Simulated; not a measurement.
# Ba on Al(110), longbridge start, 2x2 cell: work function, bands and core levels, part 3 of 4

Aim: how the adsorbate changes the work function, the valence spectrum and the core levels in Ba on Al(110), longbridge start, 2x2 cell. Spin–orbit coupling is left out of the bands throughout.

DFT, PBE, plane-wave PAW, default files, scalar-relativistic.

So far, work function, upper face (eV): step 2 (the clean face) 3.95; step 3 (relaxation) 1.89.

## (4) Bands by layer

This is the main run. States are solved along the surface zone's path and weighed by where they lie along the normal, since photoemission sees the top layers. The cell holds 4 small cells, so the bands are unfolded.

Input file input.yaml:

```yaml
crystal:
  lattice:
    - [8.08, 0.0, 0.0]
    - [0.0, 5.713422792, 0.0]
    - [0.0, 0.0, 22.813422792]
  atoms:
    - { symbol: Ba, position: [0.2500020996, 0.0, 0.6633307498] }
    - { symbol: Al, position: [-0.0391579759, 0.0, 0.573136376] }
    - { symbol: Al, position: [0.5391555619, 0.0, 0.5731363758] }
    - { symbol: Al, position: [0.0124832605, 0.5, 0.5830726641] }
    - { symbol: Al, position: [0.4875139793, 0.5, 0.583074699] }
    - { symbol: Al, position: [0.2500005033, 0.245762182, 0.5186286705] }
    - { symbol: Al, position: [0.7499991816, 0.2670752385, 0.5135901774] }
    - { symbol: Al, position: [0.2500005033, 0.754237818, 0.5186286705] }
    - { symbol: Al, position: [0.7499991816, 0.7329247615, 0.5135901774] }
    - { symbol: Al, position: [0.0, 0.0, 0.453974465] }
    - { symbol: Al, position: [0.5, 0.0, 0.453974465] }
    - { symbol: Al, position: [0.0, 0.5, 0.453974465] }
    - { symbol: Al, position: [0.5, 0.5, 0.453974465] }
    - { symbol: Al, position: [0.25, 0.25, 0.391364145] }
    - { symbol: Al, position: [0.75, 0.25, 0.391364145] }
    - { symbol: Al, position: [0.25, 0.75, 0.391364145] }
    - { symbol: Al, position: [0.75, 0.75, 0.391364145] }
    - { symbol: Al, position: [0.0, 0.0, 0.328753825] }
    - { symbol: Al, position: [0.5, 0.0, 0.328753825] }
    - { symbol: Al, position: [0.0, 0.5, 0.328753825] }
    - { symbol: Al, position: [0.5, 0.5, 0.328753825] }
kpoints:
  mp_grid: { grid: [6, 8, 1] }
scf:
  occupations: { method: fermi_dirac, width: 0.05 }
  n_extra_bands: 27
hamiltonian:
  xc: pbe
  pseudopotentials: { kind: paw }
output:
  forces: true
  write_potential: true
  volumetric_format: []
  efg: { contact_densities: true }
  dos:
    projected:
      site_lists:
        adsorbate: [0]
        layer_1: [1, 2, 3, 4]
        layer_2: [5, 6, 7, 8]
        layer_3: [9, 10, 11, 12]
        other_layers: [13, 14, 15, 16, 17, 18, 19, 20]
    de: 0.05
    e_range: [-30, 12]
    method: { smearing: { sigma: 0.15, scheme: gaussian } }
  eigenstates:
    kpoints:
      - [0.0, 0.0, 0.0]
      - [-0.125, 0.0, 0.0]
      - [-0.25, 0.0, 0.0]
      - [-0.375, 0.0, 0.0]
      - [0.5, 0.0, 0.0]
      - [0.375, 0.0, 0.0]
      # [... 9 more points ...]
      - [0.0, -0.2, 0.0]
      - [0.0, -0.1, 0.0]
    e_range: [-8.0, 4.0]
    unfold:
      supercell_matrix: [[2, 0, 0], [0, 2, 0], [0, 0, 1]]
      layers:
        axis: 3
        edges: [0.153418, 0.438321, 0.438421, 0.557785, 0.557885, 0.838665]
efield:
  axis: 3
  dipole_correction: true
```

Started as:

```bash
dft run input.yaml --threads 4 --pin off --max-ram 12288MiB --backend cpu --events-out ev --progress --plain --runs-dir out
```

Numbers of over 12 decimals in the logs are rounded to 6 here.

What it wrote:

```text
Warning: the atoms were moved onto the symmetric positions of the space group found under crystal.symmetry.tolerance 1.0e-5 (fractional; no operation is sought that the atoms, as they stand in a round, miss by more than twice it, and no atom is moved by as much as it), and the run uses the moved positions. Before a round's move an operation carried an atom to 5.03e-5 Å from where it should land, the largest such dist [...]
[...]
Ba: output.efg is read without spin–orbit coupling, which moves field gradients at and beside such atoms by some per cent and up to a factor of two; PAW files take it under magnetization.noncollinear and magnetization.spin_orbit
[...]
Crystal: 21 atoms, lattice volume = 1053.169 Å³
Basis set: ecut = 420 eV, 20721 PW (Γ), exchange–correlation on 120×80×320 points (8 copies of the dense FFT grid, shifted against one another)
Bands: 62, of which v1, the nominal top of the filled ones, is band 35 counted from 1 (34 counted from 0)
Symmetry: 4 space group operations
[...]
k-points: 20 of 48
[...]
SCF iter   1: F=—  HF=-16694.931522 eV  |F-HF|=—  |Δ(HF+E_count)|=         —  Δρ=1.34e-3  dr2=1.13e-1  ethr=1.77e-3  p=0.578 e·Å  D=9.93e-2 V/Å  ΔV_dip=-2.27 eV  dr2_dipole=6.02e-2  V_vac-E_F(+/−)=1.71/3.97 eV  ⟨swp⟩=14.5  Hψ=10844  notcnv=0  defer=86
[...]
SCF iter   8: F=-16694.936564 eV  HF=-16694.936564 eV  |F-HF|=6.00e-10  |Δ(HF+E_count)|=   9.30e-8  Δρ=6.03e-7  dr2=1.08e-8  ethr=1.43e-10  p=0.523 e·Å  D=8.98e-2 V/Å  ΔV_dip=-2.05 eV  dr2_dipole=5.68e-10  V_vac-E_F(+/−)=1.89/3.94 eV  ⟨swp⟩=32.1  Hψ=12902  notcnv=0
SCF 1 converged in 8 iterations: F = -16694.936564 eV  dr2 = 1.08e-8
[...]
efield: sawtooth ramp at fractional position 0.9460 (kept from the solve that this one continues, or follows in the run), width 0.1000; the density the first Hamiltonian is built on has a dipole p = 0.523 e·Å; the dipole correction subtracts the counter field D = 8.98e-2 V/Å, which shifts the + side's vacuum level by -2.05 eV against the − side's; the planar-averaged density in the ramp window peaks in size at 8.4e-6 e/Å³
[...]
SCF converged after 8 iterations
Free energy (F): -16694.936564 eV
[...]
Internal energy: -16694.841958 eV  (E = F + TS)
E sigma→0 (E₀):  -16694.889261 eV
Entropy (-TS):   -0.094606 eV (-4.505 meV/atom)
Fermi energy:    0.998267 eV
Dipole field:    D = 0.089769 V/Å  (p = 0.522475 e·Å, saw-weighted, corrected)
Work function:   Φ+ = 1.8933 eV   Φ− = 3.9415 eV
[...]
--- Forces (eV/Å), atoms counted from 1 ---
  atom   1  Ba     0.00000000     0.00000000    -0.01491569
  atom   2  Al    -0.03920673     0.00000000    -0.10922442
  atom   3  Al     0.03920673     0.00000000    -0.10922442
  atom   4  Al     0.06033065     0.00000000    -0.05082484
  atom   5  Al    -0.06033065     0.00000000    -0.05082484
  atom   6  Al     0.00000000     0.01503001    -0.01750532
  atom   7  Al     0.00000000    -0.01579014    -0.01613793
  atom   8  Al     0.00000000    -0.01503001    -0.01750532
  atom   9  Al     0.00000000     0.01579014    -0.01613793
  atom  10  Al    -0.04812026     0.00000000    -0.22436391
  atom  11  Al     0.04812026     0.00000000    -0.22436391
  atom  12  Al     0.27385903     0.00000000     0.10033046
  atom  13  Al    -0.27385903     0.00000000     0.10033046
  atom  14  Al     0.00000000    -0.02237825    -0.02903980
  atom  15  Al     0.00000000    -0.12115424    -0.21174931
  atom  16  Al     0.00000000     0.02237825    -0.02903980
  atom  17  Al     0.00000000     0.12115424    -0.21174931
  atom  18  Al    -0.03274036     0.00000000     0.26773822
  atom  19  Al     0.03274036     0.00000000     0.26773822
  atom  20  Al     0.04844845     0.00000000     0.29821926
  atom  21  Al    -0.04844845     0.00000000     0.29821926
  max |Σ_I F_I| component: 3.09e-5 eV/Å
--- PAW observables at the nuclei: V_zz in 10²¹ V/m², potentials from the cell's mean, atoms counted from 1 ---
  atom   1  Ba V_zz =    +5.495797   η = 0.0534   by run symmetry: allowed
            electrostatic potential = -9612.510232 V   contact ρ = 2065473.693928 e/Å³
  atom   2  Al V_zz =    +1.949161   η = 0.6953   by run symmetry: allowed
            electrostatic potential = -1221.706306 V   contact ρ = 10089.746708 e/Å³
  atom   3  Al V_zz =    +1.949161   η = 0.6953   by run symmetry: allowed
            electrostatic potential = -1221.706306 V   contact ρ = 10089.746708 e/Å³
  atom   4  Al V_zz =    -0.952828   η = 0.4774   by run symmetry: allowed
            electrostatic potential = -1221.162170 V   contact ρ = 10090.154299 e/Å³
  atom   5  Al V_zz =    -0.952828   η = 0.4774   by run symmetry: allowed
            electrostatic potential = -1221.162170 V   contact ρ = 10090.154299 e/Å³
  atom   6  Al V_zz =    +0.171637   η = 0.7186   by run symmetry: allowed
            electrostatic potential = -1221.333278 V   contact ρ = 10087.330706 e/Å³
  atom   7  Al V_zz =    +0.846979   η = 0.3145   by run symmetry: allowed
            electrostatic potential = -1221.650065 V   contact ρ = 10087.007121 e/Å³
  atom   8  Al V_zz =    +0.171637   η = 0.7186   by run symmetry: allowed
            electrostatic potential = -1221.333278 V   contact ρ = 10087.330706 e/Å³
  atom   9  Al V_zz =    +0.846979   η = 0.3145   by run symmetry: allowed
            electrostatic potential = -1221.650065 V   contact ρ = 10087.007121 e/Å³
  atom  10  Al V_zz =    -0.821179   η = 0.0216   by run symmetry: allowed
            electrostatic potential = -1221.416081 V   contact ρ = 10086.614992 e/Å³
  atom  11  Al V_zz =    -0.821179   η = 0.0216   by run symmetry: allowed
            electrostatic potential = -1221.416081 V   contact ρ = 10086.614992 e/Å³
  atom  12  Al V_zz =    +0.257900   η = 0.8014   by run symmetry: allowed
            electrostatic potential = -1221.343316 V   contact ρ = 10086.690552 e/Å³
  atom  13  Al V_zz =    +0.257900   η = 0.8014   by run symmetry: allowed
            electrostatic potential = -1221.343316 V   contact ρ = 10086.690552 e/Å³
  atom  14  Al V_zz =    +0.812162   η = 0.7403   by run symmetry: allowed
            electrostatic potential = -1221.264415 V   contact ρ = 10087.193264 e/Å³
  atom  15  Al V_zz =    -0.473574   η = 0.7051   by run symmetry: allowed
            electrostatic potential = -1221.317463 V   contact ρ = 10087.121575 e/Å³
  atom  16  Al V_zz =    +0.812162   η = 0.7403   by run symmetry: allowed
            electrostatic potential = -1221.264415 V   contact ρ = 10087.193264 e/Å³
  atom  17  Al V_zz =    -0.473574   η = 0.7051   by run symmetry: allowed
            electrostatic potential = -1221.317463 V   contact ρ = 10087.121575 e/Å³
  atom  18  Al V_zz =    -1.486296   η = 0.6741   by run symmetry: allowed
            electrostatic potential = -1221.222059 V   contact ρ = 10090.574264 e/Å³
  atom  19  Al V_zz =    -1.486296   η = 0.6741   by run symmetry: allowed
            electrostatic potential = -1221.222059 V   contact ρ = 10090.574264 e/Å³
  atom  20  Al V_zz =    -1.737911   η = 0.6468   by run symmetry: allowed
            electrostatic potential = -1221.172906 V   contact ρ = 10090.723913 e/Å³
  atom  21  Al V_zz =    -1.737911   η = 0.6468   by run symmetry: allowed
            electrostatic potential = -1221.172906 V   contact ρ = 10090.723913 e/Å³
--- Band table (eV; the first three rows and the last of 20) ---
  k-point 0: bands = [... 31 lower, 0.0026, 0.1226, 0.2189, 0.5612, 1.0187, 1.2142, 1.4457, 1.4710, ... 23 higher]
  k-point 1: bands = [... 31 lower, 0.0684, 0.2555, 0.2832, 0.4988, 0.6865, 0.9575, 1.4992, 1.5769, ... 23 higher]
  k-point 2: bands = [... 31 lower, 0.3331, 0.4599, 0.5605, 0.9012, 0.9068, 1.2131, 1.2534, 1.4342, ... 23 higher]
  k-point 19: bands = [... 31 lower, 0.3262, 0.5915, 0.8239, 0.8486, 0.8871, 1.6058, 1.8745, 1.9238, ... 23 higher]
```

Wall time 48 s (4 threads of Intel Xeon 6975P-C (Granite Rapids), shared host); peak memory 2.6 GiB.

In the SCF lines HF is the Harris–Foulkes energy and dr2 the Hartree energy of the density residual, in eV; the loop may stop once dr2 is under the threshold and the program's other checks hold. Hψ counts applications of the Hamiltonian.

This step gave:

```
free energy                                    : -16694.9366 eV
energy at zero smearing                        : -16694.8893 eV
smearing term TS                               : 0.09461 eV
Fermi energy                                   : 0.9983 eV
symmetry operations                            : 4
share of occupied states in no projected shell : 0.0191 of the occupied states in the window
DOS at the Fermi level                         : 11.64 states/eV/cell
work function, lower face                      : 3.942 eV
```

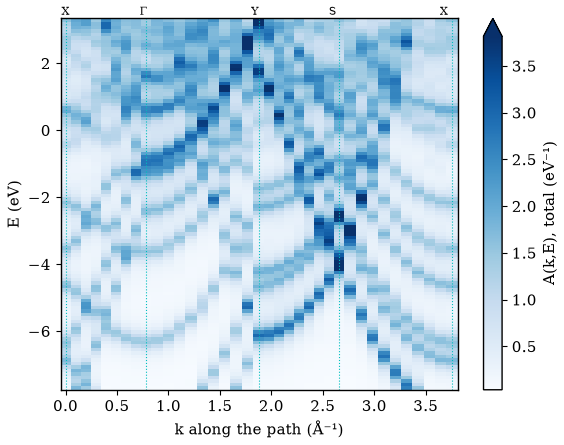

A(k,E), total over k along the path and E. Zero: Fermi level.

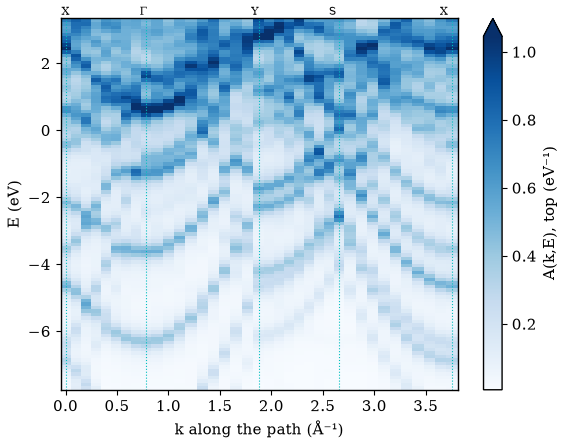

A(k,E), top over k along the path and E. Zero: Fermi level.

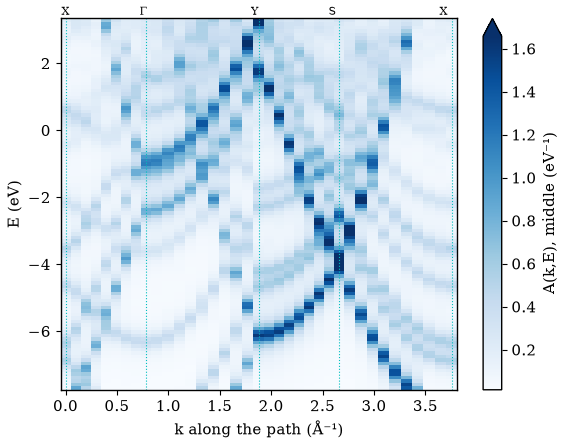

A(k,E), middle over k along the path and E. Zero: Fermi level.

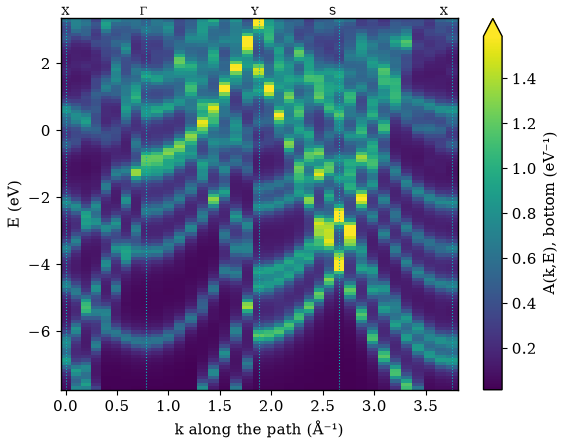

A(k,E), bottom over k along the path and E. Zero: Fermi level.

Peaks of A(k,E) at the labelled points: for each region the eleven nearest the zero at most, each over 6 % of that point's highest, less those above the energy where the solved bands run out; weight and spread sum the levels within three half widths or 0.3 eV, so near peaks share levels. Peaks of the spectral function, the first 40 of 148 rows:

```tsv
point	weight on	E (eV)	A (1/eV)	weight near the peak	rms spread of levels (eV)
X	total	-6.36	1.579	1.975	0.294
X	total	-4.64	1.716	1.022	0.048
X	total	-3.54	1.592	0.956	0.058
X	total	-2.16	1.573	1.059	0.151
X	total	-0.44	1.166	0.705	0.164
X	total	0.6	2.028	1.563	0.199
X	total	1.24	0.637	0.592	0.31
X	total	1.78	0.827	0.562	0.24
X	total	2.48	1.4	1.25	0.201
X	total	2.74	1.469	1.386	0.259
X	top	-6.88	0.323	0.272	0.235
X	top	-6.38	0.258	0.329	0.283
X	top	-4.64	0.517	0.314	0.067
X	top	-3.54	0.391	0.234	0.085
X	top	-2.16	0.472	0.34	0.191
X	top	-0.44	0.473	0.334	0.221
X	top	0.6	0.684	0.534	0.24
X	top	1.26	0.437	0.456	0.307
X	top	1.78	0.548	0.436	0.251
X	top	2.46	1.05	0.862	0.202
X	middle	-6.88	0.555	0.496	0.242
X	middle	-6.36	0.547	0.653	0.292
X	middle	-4.64	0.459	0.272	0.052
X	middle	-3.54	0.512	0.312	0.053
X	middle	-2.16	0.333	0.218	0.143
X	middle	-0.44	0.22	0.118	0.083
X	middle	0.6	0.486	0.362	0.166
X	middle	1.78	0.089	0.041	0.133
X	middle	2.76	0.183	0.116	0.183
X	bottom	-6.88	0.888	0.734	0.233
X	bottom	-6.34	0.775	0.992	0.298
X	bottom	-4.64	0.739	0.436	0.021
X	bottom	-3.54	0.688	0.409	0.039
X	bottom	-2.16	0.768	0.501	0.121
X	bottom	-0.44	0.472	0.253	0.049
X	bottom	0.6	0.851	0.663	0.176
X	bottom	1.78	0.181	0.08	0.116
X	bottom	2.76	0.435	0.274	0.185
Γ	total	-6.32	1.468	0.984	0.07
Γ	total	-3.62	1.565	0.985	0.108
```

The DOS has structure finer than the step of the table below, so its rows give means over 2 eV, whole bins alone (the curve runs from -30.0 to 3.02 eV). Peaks (eV: height): total -14.2: 17.1, -2.1: 10.3, -0.9: 10.8, 1.5: 16.1; Al 3p -2.1: 7.78, -0.9: 7.53, 1.1: 8.44, 1.5: 8.58; Al 3s -4.9: 2.88, -3.4: 2.91, 0.0: 3.25, 1.5: 2.87; Ba 6s 0.9: 0.947, 2.3: 0.362.

* holds the states left over by the projection beside any projected weight of its own. DOS against E, zero at the Fermi level; means over each step; 7 of 8 lines; values in states/eV/cell:

```tsv
E (eV)	total	Al 3p	Al 3s	Ba 5d*	Ba 6s	Ba 6p	Ba 5s
-28	0.779	0.0371	0.00167	0	0.00161	0	0.738
-26	0	0	0	0	0	0	0
-24	0	0	0	0	0	0	0
-22	0	0	0	0	0	0	0
-20	0	0	0	0	0	0	0
-18	0	0	0	0	0	0	0
-16	0	0	0	0	0	0	0
-14	3.00	0.0782	0.0176	0	0.00121	0	0
-12	0	0	3.4e-6	0	0	0	0
-10	1.54	0.723	0.805	0.00232	0.00641	0.00246	0
-8	3.93	2.37	1.52	0.0129	0.0167	0.0102	0
-6	5.34	3.27	1.99	0.0361	0.0270	0.0137	0
-4	6.85	4.24	2.47	0.0935	0.0362	0.0163	0
-2	8.73	6.30	2.10	0.239	0.0687	0.0187	0
0	10.6	6.69	2.55	0.985	0.367	0.0111	0
2	14.4	7.13	2.38	4.51	0.335	0.0107	0
```

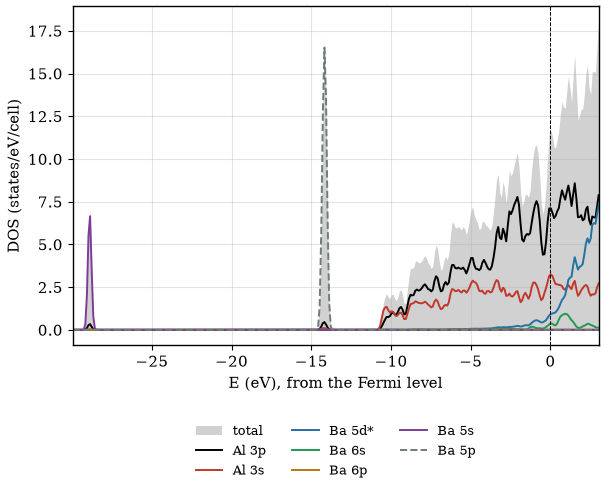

DOS against E.

Simulated valence spectra by photon energy, shown to 13 eV, since a deeper line would dwarf them at some energies; the 100 % can be that line's tail at the edge; this run's widths, added to any smearing of the DOS itself: Gaussian 0.3 eV, Lorentzian 0.1 eV plus 0.05 an eV of depth. Intensity against binding energy, zero at the Fermi level; values in % of the maximum within 13 eV:

```tsv
binding energy (eV)	21.2 eV	150 eV	1486.7 eV	5414.7 eV	5950 eV
0	67.1	54.4	62.2	54.9	52.9
2	56.2	88.8	76.4	65.0	62.5
4	32.8	65.4	69.1	65.2	63.1
6	24.6	58.5	62.8	60.8	59.0
8	15.3	40.2	44.6	44.7	43.4
10	7.26	20.3	29.2	33.1	32.5
12	-	6.17	20.8	34.6	34.6
```

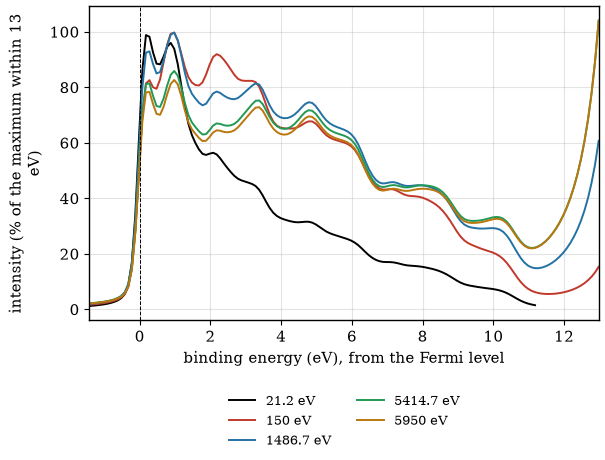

Intensity, plotted against binding energy.

Maxima picked by a test of local sharpness, so broad peaks and shoulders can be missing; peaks within 0.45 eV of a curve's cut are left out. Valence peaks, by row:

```tsv
photon energy (eV)	binding energy (eV)	height (% of the maximum within 13 eV)	main shell	its share (%)
21.2	2.05	56.41	Ba 5d*	50.42
21.2	0.85	96.06	Ba 5d*	68.6
21.2	0.2	100	Ba 5d*	74.58
150	28.9	32.57	Ba 5s	97.88
150	14.15	114	Ba 5p	97.85
150	4.8	67.8	Al 3s	50.69
150	2.2	91.95	Al 3p	67.4
150	0.95	100	Al 3p	61.6
150	0.25	83.07	Al 3p	57.72
1487	28.9	94.38	Ba 5s	99.22
1487	14.15	470.6	Ba 5p	99.59
1487	7.15	45.85	Al 3s	78.29
1487	4.8	74.66	Al 3s	80.85
1487	3.3	81.47	Al 3s	74.02
1487	2.15	78.48	Al 3s	63.48
1487	0.95	100	Al 3s	60.04
1487	0.2	93.85	Al 3s	58.24
5415	28.9	218	Ba 5s	99.53
5415	14.15	811.2	Ba 5p	99.75
5415	10.1	33.29	Al 3s	68.13
5415	8	44.69	Al 3s	83.86
5415	7.15	44.77	Al 3s	85.42
5415	4.8	71.81	Al 3s	89.36
5415	3.35	75.41	Al 3s	85.43
5415	2.2	67.03	Al 3s	79.34
5415	0.95	85.91	Al 3s	74.12
5415	0.2	82.33	Al 3s	70.84
5950	28.9	226.7	Ba 5s	99.55
5950	14.15	811.3	Ba 5p	99.75
5950	10.1	32.61	Al 3s	67.65
5950	8	43.45	Al 3s	83.9
5950	7.15	43.46	Al 3s	85.59
5950	4.8	69.59	Al 3s	89.68
5950	3.35	72.97	Al 3s	85.87
5950	2.2	64.55	Al 3s	80.13
5950	0.95	82.65	Al 3s	74.92
5950	0.2	79.29	Al 3s	71.55
```

The planar mean, electrostatic potential oscillates, so the rows of the table below give means over windows of 2.5 Å about each position, cut where the curve ends. Its maxima inside the range that stand out by 2 % of the span (Å: eV): 1.3: 3.94, 9.0: -4.20, 10.4: -4.25, 11.8: -4.23, 14.4: -0.320. Its minima: 8.3: -5.19, 9.7: -5.23, 11.1: -5.26, 12.4: -5.19, 15.1: -1.14.

From the Fermi level. Table of planar mean, electrostatic potential by z; means over each step:

```tsv
z (Å)	planar mean, electrostatic potential (eV)
0.0	3.54
2.5	3.94
5.0	3.69
7.5	-2.92
10.0	-4.71
12.5	-4.30
15.0	-0.640
17.5	1.73
20.0	1.89
22.5	2.27
```

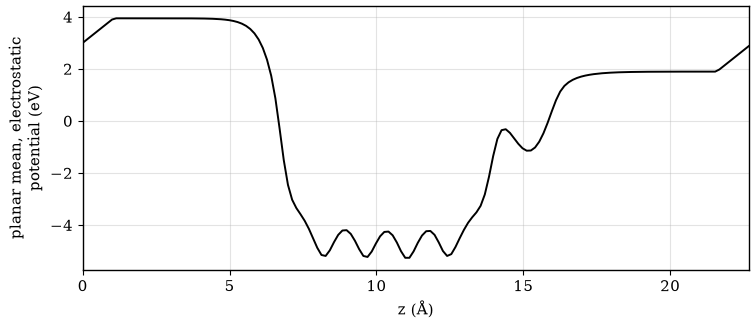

Planar mean, electrostatic potential against z.

The intensity has structure finer than the step of the table below, so its rows give means over 2.5 eV, whole bins alone (the curve runs from -30.0 to 1.43 eV). Peaks (eV: height): Al K-beta -2.17: 99.9; Al K-beta, E along x -2.38: 90.8; Al K-beta, E along y -2.17: 101; Al K-beta, E along z -1.07: 122; Al L2,3 -3.38: 99.9, -0.97: 98.1.

Shapes are the site's partial DOS without matrix elements, which overweights lines from ligand s bands. The intensity by emission energy less the core level's binding energy, zero at the Fermi level; means over each step; values in % of the unpolarised maximum:

```tsv
emission energy less the core level's binding energy (eV)	Al K-beta	Al K-beta, E along x	Al K-beta, E along y	Al K-beta, E along z	Al L2,3
-27.5	0.340	0.356	0.213	0.449	0.0956
-25.0	0.194	0.194	0.183	0.204	0.0960
-22.5	0.227	0.225	0.232	0.223	0.128
-20.0	0.310	0.308	0.322	0.300	0.187
-17.5	0.487	0.486	0.497	0.476	0.307
-15.0	1.37	1.40	1.17	1.53	0.953
-12.5	2.12	2.11	2.14	2.09	2.11
-10.0	14.0	14.5	15.2	12.2	30.2
-7.5	38.6	39.7	42.7	33.6	59.4
-5.0	57.9	56.9	68.5	48.4	90.9
-2.5	89.2	82.5	89.5	95.6	87.6
0.0	49.3	46.4	40.4	59.6	49.2
```

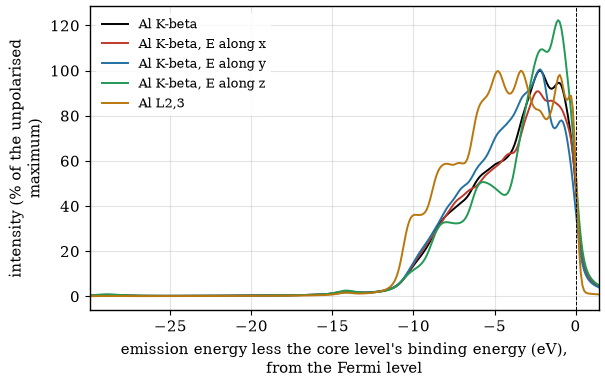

Intensity against emission energy less the core level's binding energy.

Window up to 3.0 eV. Shell moments, by row:

```tsv
element	shell	occupied states an atom	centre of occupied part (eV)	rms width of occupied part (eV)	centre up to the window's top (eV)	rms width up to the window's top (eV)
Ba	5s	1.895	-28.9	0.107	-28.9	0.107
Ba	6s	0.4646	-3.107	3.706	0.07544	2.791
Ba	5p	5.805	-14.17	0.2801	-14.17	0.2801
Ba	6p	0.1306	-4.485	2.505	-3.198	3.315
Al	3s	1.011	-4.627	2.893	-2.921	3.717
Al	3p	2.006	-3.91	2.972	-1.949	3.577
Ba	5d*	1.34	-1.871	1.829	1.621	1.534
```

Shapes are the site's partial DOS without matrix elements, which overweights lines from ligand s bands. Emission peaks, by row:

```tsv
line	energy (eV)	height (%)
Al K-beta	-2.2	100
Al K-beta	-1.05	94.67
Al K-beta, E along x	-2.35	90.89
Al K-beta, E along y	-2.2	100.6
Al K-beta, E along y	-0.9	77.98
Al K-beta, E along z	-5.7	50.62
Al K-beta, E along z	-2.1	109.5
Al K-beta, E along z	-1.05	122.4
Al L2,3	-7.95	58.73
Al L2,3	-4.8	99.87
Al L2,3	-3.35	100
Al L2,3	-1	98.19
Al L2,3	-0.3	89.27
```

[end of part 3 of 4]

[Logs are printed without paths, hosts, clocks, repeated set-up lines and the standing remarks that a program may print on its own settings, such as how far it seeks lower states.]

[Hosts, paths, dates, database ids (printed as entryN), source tags and the programs' standing remarks are cut or masked in the printed files.]

[Maps of the electrostatic potential energy from the program leave out the sawtooth potential of an applied field or a dipole correction, so their vacuum need not be flat; work functions include it.]
